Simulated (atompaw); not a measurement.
Pseudopotential generation for Sm

System: samarium (Sm, Z = 62), core [Xe], reference valence 4f6 5d0 6s2 6p0, valence charge 8.
Method: PAW (atompaw) potential, LDA (PW92), scalar-relativistic, made with atompaw 4.2.0.5.

## Input file
```
Sm 62
LDA-PW scalarrelativistic loggrid 2001 logderivrange -2 5 176
6 6 5 4 0 0
6 1 0
5 2 0
4 3 6
0 0 0
c
c
c
c
c
v
c
c
c
c
v
c
c
v
v
3
3.00 2.80 2.05 1.26
y
0.3
n
y
3.35
n
y
3.25
n
y
2.15
n
custom polynom vanderbiltortho sinc
4 0 ultrasoft
3.00
2.90
3.00
3.00
3.00
2.75
1.10
1.10
```

The lines that ask for output files, and the closing END, are left off the end of the input.

Run as:
```bash
atompaw < Sm.input > Sm.log
```

## Output
```
 Completed calculations for Sm (AE)

 Exchange-correlation type: LDA, Perdew-Wang correlation

 Radial integration grid is logarithmic
 r0 =   1.0892634E-04 h =   6.7534333E-03   n =      2001 rmax =   8.0000000E+01

 Scalar relativistic calculation

 AEatom converged in  40 iterations
   nz     =  62.00
   delta  =       2.351513925046E-17

 All Electron Orbital energies:
  n  l      occupancy      energy
  1  0      2.0000000E+00 -3.4276033E+03
  2  0      2.0000000E+00 -5.6018194E+02
  3  0      2.0000000E+00 -1.2269391E+02
  4  0      2.0000000E+00 -2.4342816E+01
  5  0      2.0000000E+00 -3.1894070E+00
  6  0      2.0000000E+00 -2.7354246E-01
  2  1      6.0000000E+00 -4.9992391E+02
  3  1      6.0000000E+00 -1.0385682E+02
  4  1      6.0000000E+00 -1.8148447E+01
  5  1      6.0000000E+00 -1.7143008E+00
  6  1      0.0000000E+00 -9.2258739E-02
  3  2      1.0000000E+01 -7.8296902E+01
  4  2      1.0000000E+01 -9.4574282E+00
  5  2      0.0000000E+00 -1.3474807E-01
  4  3      6.0000000E+00 -1.9612710E-01

 Total energy
   Total                    :   -20839.99589949718211

 ---
 Completed calculations for Sm (SC)

 Exchange-correlation type: LDA, Perdew-Wang correlation

 Radial integration grid is logarithmic
 r0 =   1.0892634E-04 h =   6.7534333E-03   n =      2001 rmax =   8.0000000E+01

 Scalar relativistic calculation

 SCatom converged in   4 iterations
   nz     =  62.00
   delta  =       1.476582334449E-17

 Valence Electron Orbital energies:
  n  l      occupancy      energy
   6  0      2.0000000E+00 -2.7354246E-01
   6  1      0.0000000E+00 -9.2258739E-02
   5  2      0.0000000E+00 -1.3474807E-01
   4  3      6.0000000E+00 -1.9612710E-01

 Total energy
   Total                    :   -20839.99589949796064
   Valence                  :     -478.96472739924025

 PAW parameters:
       lmax =            3
         rc =    3.0036347465589861
        irc =         1515
   rc_shape =    2.8074771552126645
    rc_vloc =    2.0577521596656227
    rc_core =    1.2653311352038203
   Vloc: Non norm-conserving form with l= 4;e=   0.0000E+00
   Projector type: polynomial pseudization + Vanderbilt ortho.
   Sinc^2 compensation charge shape zeroed at   2.8075E+00

 Number of basis functions     8
 No.   n  nodes  l      Energy         Cp coeff         Occ
  1    6    5    0   -0.2735425E+00  0.1245582E+04  0.2000000E+01
  2  999    6    0    0.3000000E+00  0.1795613E+03  0.0000000E+00
  3    6    4    1   -0.9225874E-01  0.4250651E+02  0.0000000E+00
  4  999    5    1    0.3350000E+01  0.5918940E-02  0.0000000E+00
  5    5    2    2   -0.1347481E+00  0.2511472E+01  0.0000000E+00
  6  999    3    2    0.3250000E+01  0.3822071E+00  0.0000000E+00
  7    4    0    3   -0.1961271E+00 -0.8023171E+01  0.6000000E+01
  8  999    1    3    0.2150000E+01 -0.1975695E+02  0.0000000E+00

 Eigenvalues of overlap operator (in the basis of projectors):
    1        2.01433933E-02
    2        1.72971548E+00
    3        2.23420362E+00
    4        6.42846659E+00
    5        1.29300482E+01
    6        8.82987050E+02
    7        1.30868564E+03
    8        6.98360007E+04

 Orbital leakage outside PAW augmentation regions
   orb  is_core?  %out_of_sphere
   1 0    T           0.00
   2 0    T           0.00
   3 0    T           0.00
   4 0    T           0.00
   5 0    T           0.52
   6 0    F          80.74
   2 1    T           0.00
   3 1    T          -0.00
   4 1    T           0.00
   5 1    T           2.94
   6 1    F          94.88
   3 2    T           0.00
   4 2    T           0.00
   5 2    F          48.08
   4 3    F           1.77

 Summary of PAW energies
   Total valence energy     :   -478.96470758315559
   Smooth energy            :     22.25198901697869
   One center               :   -501.21669660013430
   Smooth kinetic           :     62.22366031248716
   Vloc energy              :    -19.38395280098675
   Smooth exch-corr         :    -23.61468696226942
   One-center xc            :   -432.40915150589842
```

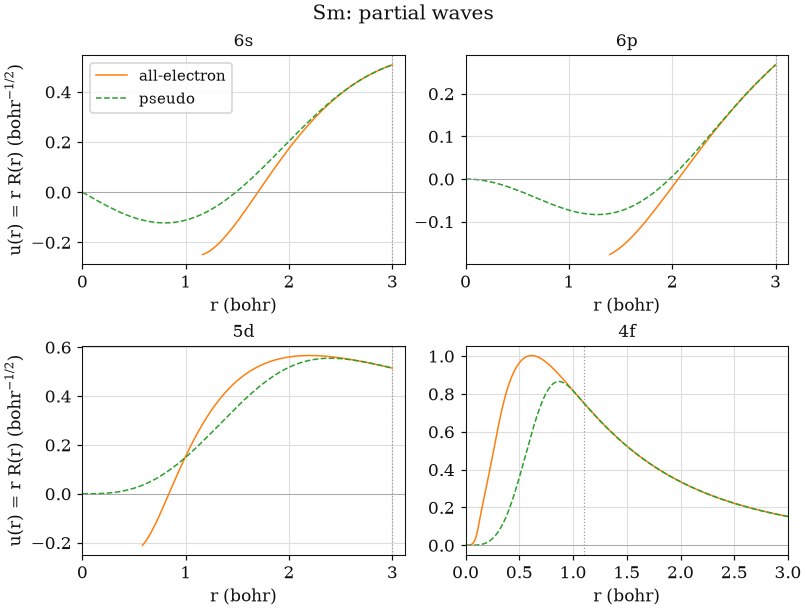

All-electron valence functions (solid) with their pseudo partners (dashed). Dotted lines mark the matching radii. The innermost oscillations of some all-electron curves aren't drawn. Pseudo-waves: 6s has a node at about 1.5 bohr; 6p has a node at about 2.0 bohr; 5d has no node; 4f has no node. The node in 6s and 6p is a flaw: the lowest valence state of a channel should be nodeless.

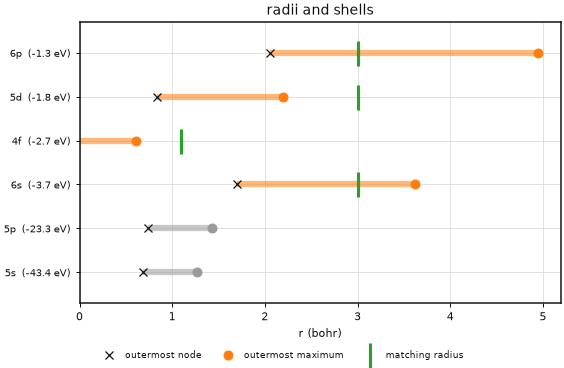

Outer shells of the all-electron reference atom: each bar runs from the outermost node (or the nucleus) to the outermost maximum of u(r); the tick is the radius chosen for the pseudo-wave. Shells without a tick have no pseudo-wave of their own. Levels, nodes and maxima are from ld1.x, scalar-relativistic.

- Radii against the shells: 6s: 3.00 bohr, between node and maximum; 4f: 1.10 bohr, outside the maximum; 5d: 3.00 bohr, outside the maximum; 6p: 3.00 bohr, between node and maximum.

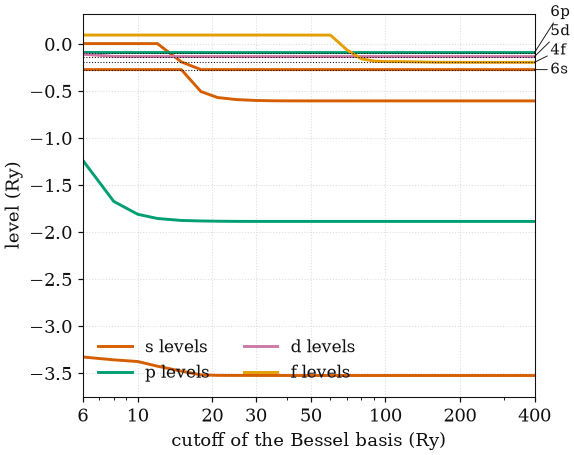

The pseudo-atom Hamiltonian at the reference potential is diagonalised in spherical Bessel functions (20 bohr box) up to the cutoff. Curves: the lowest levels of each channel that holds a bound state. Dotted lines: the all-electron valence levels.

- Ghost states: below the valence levels: s at -48.0 eV, p at -25.7 eV, s at -8.2 eV. A ghost is a state of the pseudo-atom that lies below a valence level of its channel, or is bound in a channel without one, and matches no all-electron valence level; bound levels above the valence ones can be real empty states. In Ry: s -3.53, p -1.89, s -0.61.
- All-electron valence levels: 6s: -0.27 Ry; 6p: -0.09 Ry; 5d: -0.13 Ry; 4f: -0.20 Ry.
- Onset of the ghost: the lowest s curve lies clearly below the lowest valence level of its channel already at the lowest cutoff, 6 Ry, and ends at -3.53 Ry.

## Results in brief

- outcome: generated, with a ghost state
- cutoffs needed: 160 Ry and 260 Ry (the cutoffs, on a coarse ladder, from which the occupation-weighted sum of valence levels, in a spherical-Bessel basis at the reference potential, stays within 10 and 1 mRy of its value at 400 Ry); ghost states and empty shells don't enter this sum
- ghost test: ghost states below the valence levels: s at -48.0 eV, p at -25.7 eV, s at -8.2 eV (spherical-Bessel basis up to 400 Ry, 20 bohr box)
- lowest eigenvalue of the overlap operator S in a Bessel basis (separate test): 0.46 (p channel)
- overlap eigenvalues printed by atompaw (projector basis): 0.0201, 1.73, 2.23, 6.43, 12.9, 883, 1.31e+03, 6.98e+04
- share of each valence orbital outside the PAW sphere: 6s 81 %, 6p 95 %, 5d 48 %, 4f 2 %
- range over which the phases arctan(r u′/u) at the test radius agree within 0.05 rad (a looser test near the poles than one of phase shifts): s: between about -0.6 and 4.1 Ry; d: over the whole range computed; f: over the whole range computed; p: not judged, the stored energies step over a narrow level
- valence energy, all-electron and PAW: −478.9647 and −478.9647 Ry
- hardware: 1 CPU thread, shared host
- wall time: 16 s

## Remarks

The potential has a bound ghost state, so it can't be used as it stands.
